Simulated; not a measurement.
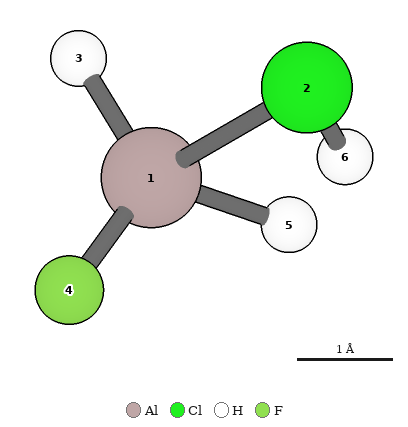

Fig. 1: The structure as given in the input (ball-and-stick view, seen at a tilt; atoms are numbered from 1 in the order of the input). Sticks mark near contacts. Bond lengths as drawn: Al–Cl 2.60 Å, Al–F 1.69 Å, Al–H 1.59 to 1.64 Å and Cl–H 1.36 Å.

**AlH3ClF: molecular dynamics (part 1 of 4)**

System: AlH3ClF.
Method: RKS revPBE-D4/def2-SVP.

It belongs to a series of runs on one base structure; here: dynamics from the highest image of the converged band. Figures and captions count atoms from 1; the log counts them from 0 in places.

Input file
```yaml
crystal:
  periodic: [false, false, false]
  atoms:
    - { symbol: Al, position_ang: [0.063848, -0.457459, -0.172329] }
    - { symbol: Cl, position_ang: [-0.04072, 0.058557, 2.376114] }
    - { symbol: H, position_ang: [1.376222, 0.255485, -0.706894] }
    - { symbol: F, position_ang: [-1.447083, 0.039246, -0.740573] }
    - { symbol: H, position_ang: [0.085751, -1.959904, 0.477162] }
    - { symbol: H, position_ang: [-0.006618, -1.201526, 1.866518] }
basis:
  gaussian: { orbitals: def2-SVP }
hamiltonian:
  xc: revpbe
  dispersion: d4
md:
  timestep: 0.5
  n_steps: 200
  ensemble: nve
  temperature: 300.0
  initial_velocities: maxwell_boltzmann
  seed: 5655
```

Machine: 1 thread of Arm Neoverse V1, 24 GiB of memory available, shared host.

Launch command:
```bash
dft run input.yaml --threads 1 --pin off --max-ram 2048MiB --backend cpu --events-out ev --progress --plain --runs-dir out
```

What the program printed
```
Engine: dft, aarch64-unknown-linux-gnu
Functional definition: revPBE
  parameter kappa = 1.245
  parameter beta = 0.06672455060314922
  exchange = pbe_x(kappa = kappa, mu = beta*pi^2/3)
  correlation = pbe_c(beta = beta)
710 factors; their error is unknown
mean field evaluation 1: about -21871.4312 eV, gradient 3.8e1 eV
mean field evaluation 2: about -21857.0248 eV, gradient 1.0e2 eV
mean field evaluation 4: about -21874.0409 eV, gradient 3.0e0 eV
mean field evaluation 8: about -21874.0652 eV, gradient 4.7e-2 eV
mean field evaluation 16: about -21874.0258 eV, gradient 4.8e-5 eV
mean field -21874.02578184 eV, -803.8556207352 hartree, gradient 4.8e-5 eV, S^2 0.000000; 0 other end points of the search recorded, 0 dependent functions left out
the calculation of the forces begins
reference -21874.02582744 eV, -803.8556224110 hartree; 21, 21 occupied and 44, 44 virtual orbitals, 710 factors
md step     0: t =     0.00 fs  T =   300.0 K  F+E_penalty+E_count = -21874.28605534 eV  E_kin = 0.155112 eV  conserved = -21874.13094334 eV  (24 SCF iters)
these checks for a lower state are left out or cut short: starts, cluster_reference, orbital_swaps, neighbouring_geometries, increment
710 factors; their error is unknown
mean field -21874.02449852 eV, -803.8555735742 hartree, gradient 1.8e-5 eV, S^2 0.000000; 0 other end points of the search recorded, 0 dependent functions left out
the calculation of the forces begins
reference -21874.02454413 eV, -803.8555752503 hartree; 21, 21 occupied and 44, 44 virtual orbitals, 710 factors
md step     1: t =     0.50 fs  T =   296.3 K  F+E_penalty+E_count = -21874.28411268 eV  E_kin = 0.153193 eV  conserved = -21874.13092017 eV  (28 SCF iters, 3 dispersion substeps)
[... from here on the SCF iterations and repeated set-up lines of each step are left out, up to the last step ...]
md step     2: t =     1.00 fs  T =   286.2 K  F+E_penalty+E_count = -21874.27884053 eV  E_kin = 0.147961 eV  conserved = -21874.13087963 eV  (28 SCF iters, 3 dispersion substeps)
md step     3: t =     1.50 fs  T =   270.8 K  F+E_penalty+E_count = -21874.27084749 eV  E_kin = 0.140020 eV  conserved = -21874.13082721 eV  (28 SCF iters, 3 dispersion substeps)
md step     4: t =     2.00 fs  T =   251.8 K  F+E_penalty+E_count = -21874.26093735 eV  E_kin = 0.130169 eV  conserved = -21874.13076849 eV  (28 SCF iters, 3 dispersion substeps)
md step     5: t =     2.50 fs  T =   230.8 K  F+E_penalty+E_count = -21874.25002086 eV  E_kin = 0.119312 eV  conserved = -21874.13070868 eV  (28 SCF iters, 3 dispersion substeps)
md step     6: t =     3.00 fs  T =   209.6 K  F+E_penalty+E_count = -21874.23903230 eV  E_kin = 0.108380 eV  conserved = -21874.13065227 eV  (28 SCF iters, 3 dispersion substeps)
md step     7: t =     3.50 fs  T =   190.0 K  F+E_penalty+E_count = -21874.22885602 eV  E_kin = 0.098253 eV  conserved = -21874.13060309 eV  (28 SCF iters, 3 dispersion substeps)
md step     8: t =     4.00 fs  T =   173.5 K  F+E_penalty+E_count = -21874.22026465 eV  E_kin = 0.089701 eV  conserved = -21874.13056413 eV  (28 SCF iters, 3 dispersion substeps)
md step     9: t =     4.50 fs  T =   161.2 K  F+E_penalty+E_count = -21874.21387023 eV  E_kin = 0.083333 eV  conserved = -21874.13053768 eV  (27 SCF iters, 3 dispersion substeps)
md step    10: t =     5.00 fs  T =   153.9 K  F+E_penalty+E_count = -21874.21008800 eV  E_kin = 0.079563 eV  conserved = -21874.13052523 eV  (27 SCF iters, 3 dispersion substeps)
md step    11: t =     5.50 fs  T =   152.0 K  F+E_penalty+E_count = -21874.20911301 eV  E_kin = 0.078586 eV  conserved = -21874.13052751 eV  (27 SCF iters, 3 dispersion substeps)
md step    12: t =     6.00 fs  T =   155.4 K  F+E_penalty+E_count = -21874.21091012 eV  E_kin = 0.080366 eV  conserved = -21874.13054428 eV  (27 SCF iters, 3 dispersion substeps)
md step    13: t =     6.50 fs  T =   163.7 K  F+E_penalty+E_count = -21874.21521873 eV  E_kin = 0.084644 eV  conserved = -21874.13057431 eV  (27 SCF iters, 3 dispersion substeps)
md step    14: t =     7.00 fs  T =   175.9 K  F+E_penalty+E_count = -21874.22157400 eV  E_kin = 0.090959 eV  conserved = -21874.13061525 eV  (27 SCF iters, 3 dispersion substeps)
md step    15: t =     7.50 fs  T =   190.9 K  F+E_penalty+E_count = -21874.22934532 eV  E_kin = 0.098681 eV  conserved = -21874.13066386 eV  (27 SCF iters, 3 dispersion substeps)
md step    16: t =     8.00 fs  T =   207.1 K  F+E_penalty+E_count = -21874.23778999 eV  E_kin = 0.107074 eV  conserved = -21874.13071584 eV  (27 SCF iters, 3 dispersion substeps)
md step    17: t =     8.50 fs  T =   223.1 K  F+E_penalty+E_count = -21874.24611868 eV  E_kin = 0.115351 eV  conserved = -21874.13076719 eV  (25 SCF iters, 3 dispersion substeps)
md step    18: t =     9.00 fs  T =   237.4 K  F+E_penalty+E_count = -21874.25356162 eV  E_kin = 0.122747 eV  conserved = -21874.13081419 eV  (27 SCF iters, 3 dispersion substeps)
md step    19: t =     9.50 fs  T =   248.7 K  F+E_penalty+E_count = -21874.25942831 eV  E_kin = 0.128574 eV  conserved = -21874.13085399 eV  (27 SCF iters, 3 dispersion substeps)
md step    20: t =    10.00 fs  T =   255.8 K  F+E_penalty+E_count = -21874.26315425 eV  E_kin = 0.132270 eV  conserved = -21874.13088429 eV  (27 SCF iters, 3 dispersion substeps)
md step    21: t =    10.50 fs  T =   258.1 K  F+E_penalty+E_count = -21874.26433757 eV  E_kin = 0.133435 eV  conserved = -21874.13090292 eV  (27 SCF iters, 3 dispersion substeps)
md step    22: t =    11.00 fs  T =   255.0 K  F+E_penalty+E_count = -21874.26277510 eV  E_kin = 0.131869 eV  conserved = -21874.13090655 eV  (27 SCF iters, 3 dispersion substeps)
md step    23: t =    11.50 fs  T =   246.8 K  F+E_penalty+E_count = -21874.25851088 eV  E_kin = 0.127620 eV  conserved = -21874.13089087 eV  (27 SCF iters, 3 dispersion substeps)
md step    24: t =    12.00 fs  T =   234.1 K  F+E_penalty+E_count = -21874.25189712 eV  E_kin = 0.121045 eV  conserved = -21874.13085173 eV  (27 SCF iters, 3 dispersion substeps)
md step    25: t =    12.50 fs  T =   218.3 K  F+E_penalty+E_count = -21874.24364922 eV  E_kin = 0.112861 eV  conserved = -21874.13078830 eV  (27 SCF iters, 3 dispersion substeps)
md step    26: t =    13.00 fs  T =   201.4 K  F+E_penalty+E_count = -21874.23485253 eV  E_kin = 0.104148 eV  conserved = -21874.13070480 eV  (27 SCF iters, 3 dispersion substeps)
md step    27: t =    13.50 fs  T =   186.2 K  F+E_penalty+E_count = -21874.22688285 eV  E_kin = 0.096269 eV  conserved = -21874.13061350 eV  (27 SCF iters, 3 dispersion substeps)
md step    28: t =    14.00 fs  T =   175.4 K  F+E_penalty+E_count = -21874.22121489 eV  E_kin = 0.090683 eV  conserved = -21874.13053235 eV  (28 SCF iters, 3 dispersion substeps)
md step    29: t =    14.50 fs  T =   171.5 K  F+E_penalty+E_count = -21874.21914597 eV  E_kin = 0.088666 eV  conserved = -21874.13047983 eV  (28 SCF iters, 3 dispersion substeps)
md step    30: t =    15.00 fs  T =   176.1 K  F+E_penalty+E_count = -21874.22150780 eV  E_kin = 0.091037 eV  conserved = -21874.13047105 eV  (26 SCF iters, 3 dispersion substeps)
md step    31: t =    15.50 fs  T =   189.4 K  F+E_penalty+E_count = -21874.22845024 eV  E_kin = 0.097940 eV  conserved = -21874.13051004 eV  (27 SCF iters, 3 dispersion substeps)
md step    32: t =    16.00 fs  T =   210.4 K  F+E_penalty+E_count = -21874.23937801 eV  E_kin = 0.108790 eV  conserved = -21874.13058838 eV  (27 SCF iters, 3 dispersion substeps)
md step    33: t =    16.50 fs  T =   236.7 K  F+E_penalty+E_count = -21874.25306156 eV  E_kin = 0.122371 eV  conserved = -21874.13069081 eV  (28 SCF iters, 3 dispersion substeps)
md step    34: t =    17.00 fs  T =   265.1 K  F+E_penalty+E_count = -21874.26787477 eV  E_kin = 0.137077 eV  conserved = -21874.13079796 eV  (27 SCF iters, 3 dispersion substeps)
md step    35: t =    17.50 fs  T =   292.4 K  F+E_penalty+E_count = -21874.28209215 eV  E_kin = 0.151200 eV  conserved = -21874.13089202 eV  (27 SCF iters, 3 dispersion substeps)
md step    36: t =    18.00 fs  T =   315.6 K  F+E_penalty+E_count = -21874.29416450 eV  E_kin = 0.163203 eV  conserved = -21874.13096119 eV  (24 SCF iters, 3 dispersion substeps)
md step    37: t =    18.50 fs  T =   332.5 K  F+E_penalty+E_count = -21874.30291663 eV  E_kin = 0.171918 eV  conserved = -21874.13099891 eV  (27 SCF iters, 3 dispersion substeps)
md step    38: t =    19.00 fs  T =   341.7 K  F+E_penalty+E_count = -21874.30765625 eV  E_kin = 0.176652 eV  conserved = -21874.13100431 eV  (27 SCF iters, 3 dispersion substeps)
md step    39: t =    19.50 fs  T =   342.8 K  F+E_penalty+E_count = -21874.30819997 eV  E_kin = 0.177220 eV  conserved = -21874.13097998 eV  (27 SCF iters, 3 dispersion substeps)
md step    40: t =    20.00 fs  T =   336.4 K  F+E_penalty+E_count = -21874.30484273 eV  E_kin = 0.173912 eV  conserved = -21874.13093058 eV  (27 SCF iters, 3 dispersion substeps)
md step    41: t =    20.50 fs  T =   323.8 K  F+E_penalty+E_count = -21874.29829068 eV  E_kin = 0.167429 eV  conserved = -21874.13086205 eV  (27 SCF iters, 3 dispersion substeps)
md step    42: t =    21.00 fs  T =   307.1 K  F+E_penalty+E_count = -21874.28956833 eV  E_kin = 0.158787 eV  conserved = -21874.13078171 eV  (27 SCF iters, 3 dispersion substeps)
md step    43: t =    21.50 fs  T =   288.6 K  F+E_penalty+E_count = -21874.27990056 eV  E_kin = 0.149202 eV  conserved = -21874.13069849 eV  (27 SCF iters, 3 dispersion substeps)
md step    44: t =    22.00 fs  T =   270.7 K  F+E_penalty+E_count = -21874.27056990 eV  E_kin = 0.139948 eV  conserved = -21874.13062224 eV  (27 SCF iters, 3 dispersion substeps)
md step    45: t =    22.50 fs  T =   255.7 K  F+E_penalty+E_count = -21874.26275891 eV  E_kin = 0.132196 eV  conserved = -21874.13056243 eV  (27 SCF iters, 3 dispersion substeps)
md step    46: t =    23.00 fs  T =   245.4 K  F+E_penalty+E_count = -21874.25740008 eV  E_kin = 0.126874 eV  conserved = -21874.13052615 eV  (27 SCF iters, 3 dispersion substeps)
md step    47: t =    23.50 fs  T =   240.9 K  F+E_penalty+E_count = -21874.25506429 eV  E_kin = 0.124548 eV  conserved = -21874.13051630 eV  (27 SCF iters, 3 dispersion substeps)
md step    48: t =    24.00 fs  T =   242.5 K  F+E_penalty+E_count = -21874.25591431 eV  E_kin = 0.125383 eV  conserved = -21874.13053110 eV  (27 SCF iters, 3 dispersion substeps)
md step    49: t =    24.50 fs  T =   249.8 K  F+E_penalty+E_count = -21874.25973120 eV  E_kin = 0.129166 eV  conserved = -21874.13056492 eV  (27 SCF iters, 3 dispersion substeps)
md step    50: t =    25.00 fs  T =   261.9 K  F+E_penalty+E_count = -21874.26599909 eV  E_kin = 0.135388 eV  conserved = -21874.13061085 eV  (27 SCF iters, 3 dispersion substeps)
md step    51: t =    25.50 fs  T =   277.3 K  F+E_penalty+E_count = -21874.27401424 eV  E_kin = 0.143352 eV  conserved = -21874.13066244 eV  (27 SCF iters, 3 dispersion substeps)
md step    52: t =    26.00 fs  T =   294.5 K  F+E_penalty+E_count = -21874.28298527 eV  E_kin = 0.152270 eV  conserved = -21874.13071554 eV  (27 SCF iters, 3 dispersion substeps)
md step    53: t =    26.50 fs  T =   312.0 K  F+E_penalty+E_count = -21874.29210074 eV  E_kin = 0.161332 eV  conserved = -21874.13076839 eV  (27 SCF iters, 3 dispersion substeps)
md step    54: t =    27.00 fs  T =   328.3 K  F+E_penalty+E_count = -21874.30056104 eV  E_kin = 0.169740 eV  conserved = -21874.13082061 eV  (25 SCF iters, 3 dispersion substeps)
md step    55: t =    27.50 fs  T =   341.8 K  F+E_penalty+E_count = -21874.30758937 eV  E_kin = 0.176718 eV  conserved = -21874.13087149 eV  (27 SCF iters, 3 dispersion substeps)
md step    56: t =    28.00 fs  T =   351.1 K  F+E_penalty+E_count = -21874.31244595 eV  E_kin = 0.181527 eV  conserved = -21874.13091866 eV  (27 SCF iters, 3 dispersion substeps)
md step    57: t =    28.50 fs  T =   354.9 K  F+E_penalty+E_count = -21874.31446832 eV  E_kin = 0.183512 eV  conserved = -21874.13095682 eV  (27 SCF iters, 3 dispersion substeps)
md step    58: t =    29.00 fs  T =   352.3 K  F+E_penalty+E_count = -21874.31315221 eV  E_kin = 0.182174 eV  conserved = -21874.13097817 eV  (27 SCF iters, 3 dispersion substeps)
md step    59: t =    29.50 fs  T =   342.9 K  F+E_penalty+E_count = -21874.30826843 eV  E_kin = 0.177295 eV  conserved = -21874.13097369 eV  (27 SCF iters, 3 dispersion substeps)
md step    60: t =    30.00 fs  T =   327.0 K  F+E_penalty+E_count = -21874.29999328 eV  E_kin = 0.169057 eV  conserved = -21874.13093643 eV  (27 SCF iters, 3 dispersion substeps)
md step    61: t =    30.50 fs  T =   305.9 K  F+E_penalty+E_count = -21874.28900807 eV  E_kin = 0.158144 eV  conserved = -21874.13086422 eV  (27 SCF iters, 3 dispersion substeps)
md step    62: t =    31.00 fs  T =   281.9 K  F+E_penalty+E_count = -21874.27651984 eV  E_kin = 0.145757 eV  conserved = -21874.13076324 eV  (27 SCF iters, 3 dispersion substeps)
md step    63: t =    31.50 fs  T =   258.2 K  F+E_penalty+E_count = -21874.26415855 eV  E_kin = 0.133511 eV  conserved = -21874.13064788 eV  (27 SCF iters, 3 dispersion substeps)
md step    64: t =    32.00 fs  T =   238.3 K  F+E_penalty+E_count = -21874.25374420 eV  E_kin = 0.123203 eV  conserved = -21874.13054106 eV  (27 SCF iters, 3 dispersion substeps)
md step    65: t =    32.50 fs  T =   225.3 K  F+E_penalty+E_count = -21874.24694813 eV  E_kin = 0.116483 eV  conserved = -21874.13046561 eV  (27 SCF iters, 3 dispersion substeps)
md step    66: t =    33.00 fs  T =   221.5 K  F+E_penalty+E_count = -21874.24493869 eV  E_kin = 0.114499 eV  conserved = -21874.13043975 eV  (26 SCF iters, 3 dispersion substeps)
md step    67: t =    33.50 fs  T =   227.5 K  F+E_penalty+E_count = -21874.24810361 eV  E_kin = 0.117633 eV  conserved = -21874.13047089 eV  (27 SCF iters, 3 dispersion substeps)
md step    68: t =    34.00 fs  T =   242.5 K  F+E_penalty+E_count = -21874.25593624 eV  E_kin = 0.125383 eV  conserved = -21874.13055349 eV  (27 SCF iters, 3 dispersion substeps)
md step    69: t =    34.50 fs  T =   263.9 K  F+E_penalty+E_count = -21874.26712004 eV  E_kin = 0.136449 eV  conserved = -21874.13067127 eV  (26 SCF iters, 3 dispersion substeps)
md step    70: t =    35.00 fs  T =   288.1 K  F+E_penalty+E_count = -21874.27978243 eV  E_kin = 0.148982 eV  conserved = -21874.13080008 eV  (27 SCF iters, 3 dispersion substeps)
md step    71: t =    35.50 fs  T =   311.3 K  F+E_penalty+E_count = -21874.29185388 eV  E_kin = 0.160937 eV  conserved = -21874.13091688 eV  (27 SCF iters, 3 dispersion substeps)
md step    72: t =    36.00 fs  T =   329.6 K  F+E_penalty+E_count = -21874.30143333 eV  E_kin = 0.170431 eV  conserved = -21874.13100260 eV  (27 SCF iters, 3 dispersion substeps)
md step    73: t =    36.50 fs  T =   340.5 K  F+E_penalty+E_count = -21874.30709150 eV  E_kin = 0.176045 eV  conserved = -21874.13104621 eV  (23 SCF iters, 3 dispersion substeps)
md step    74: t =    37.00 fs  T =   342.4 K  F+E_penalty+E_count = -21874.30805717 eV  E_kin = 0.177013 eV  conserved = -21874.13104448 eV  (27 SCF iters, 3 dispersion substeps)
md step    75: t =    37.50 fs  T =   335.1 K  F+E_penalty+E_count = -21874.30427320 eV  E_kin = 0.173271 eV  conserved = -21874.13100234 eV  (27 SCF iters, 3 dispersion substeps)
md step    76: t =    38.00 fs  T =   319.9 K  F+E_penalty+E_count = -21874.29632995 eV  E_kin = 0.165400 eV  conserved = -21874.13092998 eV  (28 SCF iters, 3 dispersion substeps)
md step    77: t =    38.50 fs  T =   298.8 K  F+E_penalty+E_count = -21874.28531131 eV  E_kin = 0.154471 eV  conserved = -21874.13084037 eV  (28 SCF iters, 3 dispersion substeps)
md step    78: t =    39.00 fs  T =   274.3 K  F+E_penalty+E_count = -21874.27259326 eV  E_kin = 0.141847 eV  conserved = -21874.13074657 eV  (28 SCF iters, 3 dispersion substeps)
md step    79: t =    39.50 fs  T =   249.4 K  F+E_penalty+E_count = -21874.25963456 eV  E_kin = 0.128974 eV  conserved = -21874.13066022 eV  (27 SCF iters, 3 dispersion substeps)
md step    80: t =    40.00 fs  T =   226.7 K  F+E_penalty+E_count = -21874.24778905 eV  E_kin = 0.117199 eV  conserved = -21874.13059017 eV  (28 SCF iters, 3 dispersion substeps)
md step    81: t =    40.50 fs  T =   208.1 K  F+E_penalty+E_count = -21874.23816017 eV  E_kin = 0.107618 eV  conserved = -21874.13054207 eV  (28 SCF iters, 3 dispersion substeps)
md step    82: t =    41.00 fs  T =   195.3 K  F+E_penalty+E_count = -21874.23150699 eV  E_kin = 0.100989 eV  conserved = -21874.13051825 eV  (26 SCF iters, 3 dispersion substeps)
md step    83: t =    41.50 fs  T =   188.9 K  F+E_penalty+E_count = -21874.22820402 eV  E_kin = 0.097686 eV  conserved = -21874.13051804 eV  (28 SCF iters, 3 dispersion substeps)
md step    84: t =    42.00 fs  T =   189.0 K  F+E_penalty+E_count = -21874.22825057 eV  E_kin = 0.097712 eV  conserved = -21874.13053815 eV  (28 SCF iters, 3 dispersion substeps)
md step    85: t =    42.50 fs  T =   194.9 K  F+E_penalty+E_count = -21874.23132169 eV  E_kin = 0.100748 eV  conserved = -21874.13057371 eV  (27 SCF iters, 3 dispersion substeps)
md step    86: t =    43.00 fs  T =   205.5 K  F+E_penalty+E_count = -21874.23684715 eV  E_kin = 0.106228 eV  conserved = -21874.13061901 eV  (27 SCF iters, 3 dispersion substeps)
md step    87: t =    43.50 fs  T =   219.4 K  F+E_penalty+E_count = -21874.24410281 eV  E_kin = 0.113434 eV  conserved = -21874.13066885 eV  (28 SCF iters, 3 dispersion substeps)
md step    88: t =    44.00 fs  T =   235.1 K  F+E_penalty+E_count = -21874.25229468 eV  E_kin = 0.121575 eV  conserved = -21874.13071964 eV  (28 SCF iters, 3 dispersion substeps)
md step    89: t =    44.50 fs  T =   251.1 K  F+E_penalty+E_count = -21874.26061813 eV  E_kin = 0.129848 eV  conserved = -21874.13077004 eV  (28 SCF iters, 3 dispersion substeps)
md step    90: t =    45.00 fs  T =   265.9 K  F+E_penalty+E_count = -21874.26828279 eV  E_kin = 0.137462 eV  conserved = -21874.13082059 eV  (24 SCF iters, 3 dispersion substeps)
md step    91: t =    45.50 fs  T =   277.8 K  F+E_penalty+E_count = -21874.27450909 eV  E_kin = 0.143637 eV  conserved = -21874.13087200 eV  (28 SCF iters, 3 dispersion substeps)
md step    92: t =    46.00 fs  T =   285.5 K  F+E_penalty+E_count = -21874.27852153 eV  E_kin = 0.147599 eV  conserved = -21874.13092299 eV  (27 SCF iters, 3 dispersion substeps)
md step    93: t =    46.50 fs  T =   287.4 K  F+E_penalty+E_count = -21874.27957456 eV  E_kin = 0.148607 eV  conserved = -21874.13096765 eV  (28 SCF iters, 3 dispersion substeps)
md step    94: t =    47.00 fs  T =   282.5 K  F+E_penalty+E_count = -21874.27704399 eV  E_kin = 0.146049 eV  conserved = -21874.13099535 eV  (28 SCF iters, 3 dispersion substeps)
md step    95: t =    47.50 fs  T =   270.0 K  F+E_penalty+E_count = -21874.27058730 eV  E_kin = 0.139594 eV  conserved = -21874.13099300 eV  (27 SCF iters, 3 dispersion substeps)
md step    96: t =    48.00 fs  T =   250.2 K  F+E_penalty+E_count = -21874.26033697 eV  E_kin = 0.129387 eV  conserved = -21874.13095034 eV  (27 SCF iters, 3 dispersion substeps)
md step    97: t =    48.50 fs  T =   224.7 K  F+E_penalty+E_count = -21874.24705147 eV  E_kin = 0.116187 eV  conserved = -21874.13086439 eV  (28 SCF iters, 3 dispersion substeps)
md step    98: t =    49.00 fs  T =   196.1 K  F+E_penalty+E_count = -21874.23214494 eV  E_kin = 0.101400 eV  conserved = -21874.13074472 eV  (27 SCF iters, 3 dispersion substeps)
md step    99: t =    49.50 fs  T =   168.1 K  F+E_penalty+E_count = -21874.21753303 eV  E_kin = 0.086921 eV  conserved = -21874.13061221 eV  (28 SCF iters, 3 dispersion substeps)
md step   100: t =    50.00 fs  T =   144.7 K  F+E_penalty+E_count = -21874.20530304 eV  E_kin = 0.074806 eV  conserved = -21874.13049657 eV  (27 SCF iters, 3 dispersion substeps)
```

The revPBE-D4/def2-SVP dynamics run behind this (6 atoms in its input) took 4.7 min of wall time on one thread of Arm Neoverse V1. The machine was shared, and the program was a development build.
